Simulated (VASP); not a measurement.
# GW on CdS (Greenockite)

Wanted: how far GW moves the Kohn-Sham levels of CdS (Greenockite). The cell is of the wurtzite type, one of the forms listed for this formula. The start is a cell from a database of measured crystal structures.

Program: VASP 6.6.1. Level of theory: LDA; plane waves and PAW (Cd, S), in the first sound run; inputs show where later runs differ. Results are calculated unless marked as measured.

The database entry behind the starting cell differs from later determinations by our own check (about 0.35 % long), so it need not match the best structure at ambient conditions.

## Step 1: Set-up

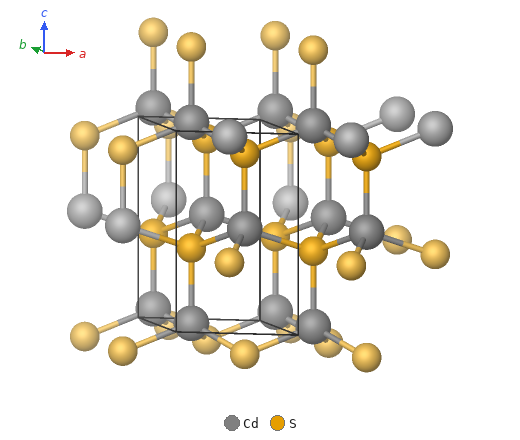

The starting structure, seen slightly off an axis (cadmium grey, sulfur orange). 2×2×1 cells are drawn. Some periodic images of atoms are drawn too.

## Step 2: Relaxation

The atoms are relaxed first inside the given cell, which is kept (ISIF = 2), since band edges depend on the positions.

Contents of INCAR:

```
SYSTEM = CdS
PREC = Accurate
ENCUT = 400
EDIFF = 1E-06
NELM = 100
ISMEAR = 0
SIGMA = 0.05
LREAL = .FALSE.
ALGO = Normal
GGA = CA
NBANDS = 24
LWAVE = .FALSE.
LCHARG = .FALSE.
KPAR = 4
IBRION = 2
NSW = 60
ISIF = 2
EDIFFG = -0.01
```

Contents of POSCAR:

```
CdS
1.0
    4.1500000000      0.0000000000      0.0000000000
   -2.0750000000      3.5940054257      0.0000000000
    0.0000000000      0.0000000000      6.7370000000
Cd S
2 2
Direct
    0.6666666667      0.3333333333      0.5000000000
    0.3333333333      0.6666666667      0.0000000000
    0.6666666667      0.3333333333      0.8750000000
    0.3333333333      0.6666666667      0.3750000000
```

Contents of KPOINTS:

```
Automatic mesh
0
Gamma
6 6 3
0 0 0
```

Potentials, in the order of the species: Cd and S (PBE family, release 64).

Launch:

```sh
$ mpirun -np 4 vasp_std
```

What it wrote:

```text
[banner, memory and clock lines left out]
running    4 mpi-ranks, on    1 nodes
 distrk:  each k-point on    1 cores,    4 groups
 distr:  one band on    1 cores,    1 groups

 POSCAR found type information on POSCAR CdS
 POSCAR found :  2 types and       4 ions
|                                                                             |
|               ----> ADVICE to this user running VASP <----                  |
|                                                                             |
|     You enforced a specific xc type in the INCAR file but a different       |
|     [... a line on the potential file left out ...]
|     I HOPE YOU KNOW WHAT YOU ARE DOING!                                     |
|                                                                             |

 LDA part: xc-table for (Slater(with rela. corr.)+CA(PZ))
 , standard interpolation
 POSCAR, INCAR and KPOINTS ok, starting setup
 FFT: planning ... GRIDC
 FFT: planning ... GRID_SOFT
 FFT: planning ... GRID
 WAVECAR not read
 entering main loop
       N       E                     dE             d eps       ncg     rms          rms(c)
DAV:   1     0.210477903144E+03    0.21048E+03   -0.15172E+04   672   0.112E+03
DAV:   2    -0.551082508673E+01   -0.21599E+03   -0.20982E+03   776   0.306E+02
DAV:   3    -0.158516617686E+02   -0.10341E+02   -0.10310E+02   792   0.703E+01
DAV:   4    -0.159482663710E+02   -0.96605E-01   -0.96576E-01   848   0.654E+00
DAV:   5    -0.159499485278E+02   -0.16822E-02   -0.16821E-02   800   0.825E-01    0.993E+00
DAV:   6    -0.148969711818E+02    0.10530E+01   -0.24605E+00   912   0.182E+01    0.789E+00
DAV:   7    -0.148810272175E+02    0.15944E-01   -0.69425E-01   776   0.472E+00    0.395E+00
DAV:   8    -0.148718268091E+02    0.92004E-02   -0.10448E-01   824   0.330E+00    0.452E-01
DAV:   9    -0.148681510855E+02    0.36757E-02   -0.21574E-02   888   0.179E+00    0.111E-01
DAV:  10    -0.148681724345E+02   -0.21349E-04   -0.11808E-03   792   0.270E-01    0.786E-02
DAV:  11    -0.148681767863E+02   -0.43519E-05   -0.77775E-05   832   0.590E-02    0.719E-02
DAV:  12    -0.148681851213E+02   -0.83350E-05   -0.37199E-05   776   0.355E-02    0.214E-02
DAV:  13    -0.148681820420E+02    0.30793E-05   -0.87611E-06   816   0.190E-02    0.951E-03
DAV:  14    -0.148681819404E+02    0.10162E-06   -0.33634E-07   472   0.475E-03
   1 F= -.14868182E+02 E0= -.14868182E+02  d E =-.148682E+02
 curvature:   0.00 expect dE= 0.000E+00 dE for cont linesearch  0.000E+00
 trial: gam= 0.00000 g(F)=  0.775E-03 g(S)=  0.000E+00 ort = 0.000E+00 (trialstep = 0.100E+01)
 search vector abs. value=  0.775E-03
 bond charge predicted
       N       E                     dE             d eps       ncg     rms          rms(c)
DAV:   1    -0.148685539223E+02   -0.37188E-03   -0.21004E-01   672   0.273E+00    0.121E-01
DAV:   2    -0.148687815019E+02   -0.22758E-03   -0.25391E-03   840   0.313E-01    0.399E-02
DAV:   3    -0.148687762005E+02    0.53014E-05   -0.22135E-05   792   0.330E-02    0.276E-02
DAV:   4    -0.148687738007E+02    0.23998E-05   -0.14368E-05   864   0.185E-02    0.533E-03
DAV:   5    -0.148687738512E+02   -0.50540E-07   -0.23648E-06   688   0.787E-03
   2 F= -.14868774E+02 E0= -.14868774E+02  d E =-.591911E-03
 trial-energy change:   -0.000592  1 .order   -0.000595   -0.000775   -0.000414
 step:   2.1476(harm=  2.1476)  dis= 0.00657  next Energy=   -14.869015 (dE=-0.833E-03)
 bond charge predicted
       N       E                     dE             d eps       ncg     rms          rms(c)
DAV:   1    -0.148687270299E+02    0.46771E-04   -0.27661E-01   672   0.313E+00    0.141E-01
DAV:   2    -0.148690263138E+02   -0.29928E-03   -0.33500E-03   840   0.359E-01    0.447E-02
DAV:   3    -0.148690194514E+02    0.68624E-05   -0.29205E-05   784   0.379E-02    0.308E-02
DAV:   4    -0.148690164131E+02    0.30383E-05   -0.18238E-05   856   0.209E-02    0.603E-03
DAV:   5    -0.148690164815E+02   -0.68459E-07   -0.30052E-06   696   0.888E-03
   3 F= -.14869016E+02 E0= -.14869016E+02  d E =-.834541E-03
 curvature:  -1.07 expect dE=-0.255E-06 dE for cont linesearch -0.255E-06
 trial: gam=-0.01721 g(F)=  0.238E-06 g(S)=  0.000E+00 ort = 0.136E-04 (trialstep = 0.123E+01)
 search vector abs. value=  0.173E-09
 reached required accuracy - stopping structural energy minimisation
```

Wall time 15 s (4 MPI ranks of AMD EPYC 7R43, shared host); peak memory 0.55 GiB; 59 s of CPU time.

The logs omit lines about the potential files and the build; timing stands in the text.

Parts of OUTCAR (step 2):

```text
ion  position               nearest neighbor table
   1  0.667  0.333  0.500-   3 2.53   4 2.54   4 2.54   4 2.54
   2  0.333  0.667  0.000-   4 2.53   3 2.54   3 2.54   3 2.54
   3  0.667  0.333  0.875-   1 2.53   2 2.54   2 2.54   2 2.54
   4  0.333  0.667  0.375-   2 2.53   1 2.54   1 2.54   1 2.54

  LATTYP: Found a hexagonal cell.
 ALAT       =     4.1500000000
 C/A-ratio  =     1.6233734940

 Subroutine GETGRP returns: Found 12 space group operations
 (whereof  6 operations were pure point group operations)

The static configuration has the point symmetry C_3v.
 The point group associated with its full space group is C_6v.

 Found     14 irreducible k-points:

   k-points           NKPTS =     14   k-points in BZ     NKDIM =     14   number of bands    NBANDS=     24

   dimension x,y,z NGX =    28 NGY =   28 NGZ =   48
   dimension x,y,z NGXF=    56 NGYF=   56 NGZF=   96

   ENCUT  =  400.0 eV  29.40 Ry    5.42 a.u.   6.77  6.77 10.99*2*pi/ulx,y,z

   NELECT =      36.0000    total number of electrons

 k-points in reciprocal lattice and weights: Automatic mesh
   0.00000000  0.00000000  0.00000000       0.009
   0.16666667  0.00000000  0.00000000       0.056
   0.33333333 -0.00000000  0.00000000       0.056
   0.50000000 -0.00000000  0.00000000       0.028
   0.16666667  0.16666667  0.00000000       0.056
   0.33333333  0.16666667  0.00000000       0.111
   0.33333333  0.33333333  0.00000000       0.019
   0.00000000  0.00000000  0.33333333       0.019
   0.16666667  0.00000000  0.33333333       0.111
[...]
0.33333333  0.16666667  0.33333333       0.222
   0.33333333  0.33333333  0.33333333       0.037

 average (electrostatic) potential at core
       1 -39.3401       2 -39.3401       3 -89.3913       4 -89.3913

 E-fermi :   1.2029

 k-point     1 :       0.0000    0.0000    0.0000
  band No.  band energies     occupation
    ...
     14       0.1795      2.00000
     15       0.1795      2.00000
     16       0.9077      2.00000
     17       0.9472      2.00000
     18       0.9472      2.00000
     19       1.8811      0.00000
     20       3.4846      0.00000
     21       7.2370      0.00000
     22       7.2370      0.00000
     23       7.5771      0.00000
    ...

 k-point     2 :       0.1667    0.0000    0.0000
  band No.  band energies     occupation
    ...
     14      -0.8237      2.00000
     15      -0.3191      2.00000
     16      -0.1431      2.00000
     17       0.7028      2.00000
     18       0.7553      2.00000
     19       3.0855      0.00000
     20       4.3782      0.00000
     21       6.5026      0.00000
     22       7.5785      0.00000
     23       7.6124      0.00000
    ...

 k-point     3 :       0.3333   -0.0000    0.0000
  band No.  band energies     occupation
    ...
     14      -2.0725      2.00000
     15      -1.6421      2.00000
     16      -0.6996      2.00000
     17       0.1139      2.00000
     18       0.3709      2.00000
     19       4.1677      0.00000
     20       4.7275      0.00000
     21       6.1256      0.00000
     22       6.9577      0.00000
     23       7.8823      0.00000
    ...

  Total       -1.8446875     -1.8446875     -1.7354379      0.0000000      0.0000000      0.0000000
  in kB      -29.4130473    -29.4130473    -27.6710912      0.0000000      0.0000000      0.0000000
  external PRESSURE =     -28.8323953 kB  Pullay stress =       0.0000000 kB

  energy-cutoff  :      400.00
  volume of cell :      100.48
      direct lattice vectors                 reciprocal lattice vectors
     4.150000000  0.000000000  0.000000000     0.240963855  0.139120547  0.000000000
    -2.075000000  3.594005426  0.000000000     0.000000000  0.278241094  0.000000000
     0.000000000  0.000000000  6.737000000     0.000000000  0.000000000  0.148434021

 POSITION                                       TOTAL-FORCE (eV/Angst)
 -----------------------------------------------------------------------------------
      2.07500      1.19800      3.36193        -0.000000      0.000000     -0.001110
     -0.00000      2.39600      6.73043         0.000000      0.000000     -0.001110
      2.07500      1.19800      5.90144         0.000000     -0.000000      0.001110
     -0.00000      2.39600      2.53294        -0.000000      0.000000      0.001110
 -----------------------------------------------------------------------------------
    total drift:                               -0.000000      0.000000     -0.000493

  FREE ENERGIE OF THE ION-ELECTRON SYSTEM (eV)
  ---------------------------------------------------
  free  energy   TOTEN  =       -14.8690164815 eV

  energy  without entropy=      -14.8690164815  energy(sigma->0) =      -14.86901648

 reached required accuracy - stopping structural energy minimisation

[... 3 further parts left out ...]
```

The PAW data sets were made with PBE, though LDA sets exist; this is a small mismatch. The run keeps the 12 symmetry operations of its start, so it cannot find a distortion of lower symmetry.

The steps of the relaxation:

| step | energy less that of the first step (eV) | largest force (eV/Å) |
| --- | --- | --- |
| 1 | 0.0000 | 0.0634 |
| 2 | -0.0006 | 0.0339 |
| 3 | -0.0008 | 0.0011 |

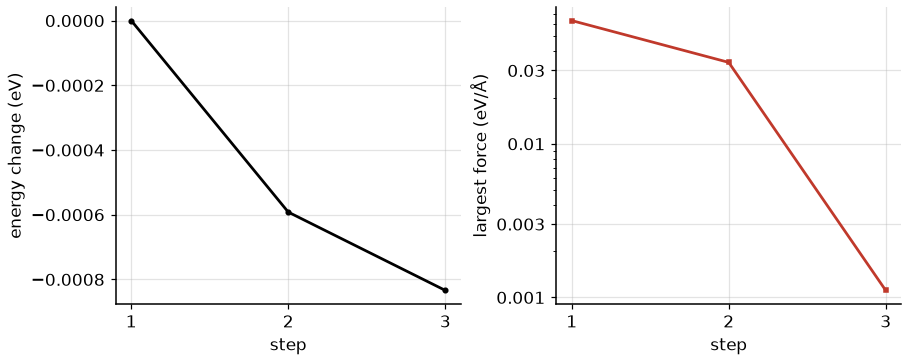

Energy and largest force along the relaxation.

The relaxed structure:

```
Cd S
1.0
     4.15000    0.00000    0.00000
    -2.07500    3.59401    0.00000
     0.00000    0.00000    6.73700
Cd S
2 2
Cartesian
  2.0750 1.1980 3.3619
  0.0000 2.3960 -0.0066
  2.0750 1.1980 5.9014
  0.0000 2.3960 2.5329
```

This step gave:

```
free energy (TOTEN) : -14.87 eV
Fermi energy        : 1.203 eV
pressure            : -2.883 GPa
```

At LDA, with these data sets, the largest force is down to 0.0011 eV/Å.

[end of part 1 of 4]

[Lines on the potential files, build, host, timing and source positions are cut from VASP's logs without a mark.]

[Logs are printed without paths, hosts, clocks, repeated set-up lines and the standing remarks that a program may print on its own settings, such as how far it seeks lower states.]

[Hosts, paths, dates, database ids (printed as entryN), source tags and the programs' standing remarks are cut or masked in the printed files.]

[Pressures printed for these runs are not shown converged in the cutoff: they can be off by several GPa and have the wrong sign.]

[In band tables of VASP the shares of atoms and orbitals are scaled to a sum of 1 inside the atoms' spheres.]
